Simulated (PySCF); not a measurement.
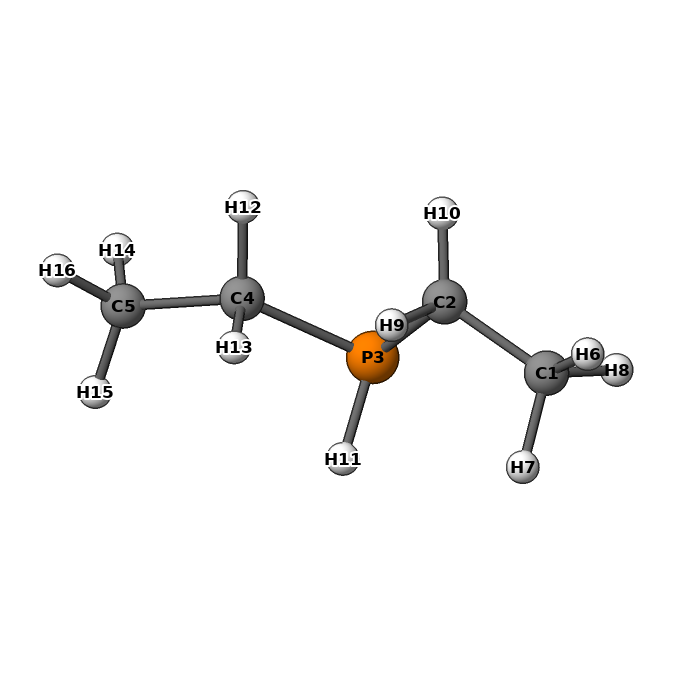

The questions are on isotropic NMR shieldings of the H atoms. Geometry: a distorted geometry made from a computed GFN2-xTB structure, not a minimum. Properties computed with GIAO PBE0/pcSseg-1 NMR shielding, non-relativistic, gas phase (PySCF 2.14.0).

List the isotropic NMR shieldings of the H atoms.

```json
{"atom": "H6", "σ (ppm)": "30.31"}
{"atom": "H7", "σ (ppm)": "27.99"}
{"atom": "H8", "σ (ppm)": "28.69"}
{"atom": "H9", "σ (ppm)": "28.43"}
{"atom": "H10", "σ (ppm)": "30.09"}
{"atom": "H11", "σ (ppm)": "29.21"}
{"atom": "H12", "σ (ppm)": "27.63"}
{"atom": "H13", "σ (ppm)": "27.79"}
{"atom": "H14", "σ (ppm)": "28.60"}
{"atom": "H15", "σ (ppm)": "27.81"}
{"atom": "H16", "σ (ppm)": "28.82"}
```

Cost: the PBE0/pcSseg-1 NMR shielding run behind this (16 atoms in its input) took 15 s on one thread of Arm Neoverse V2, with a peak memory of 0.7 GiB. The host was shared, so the time is rough.
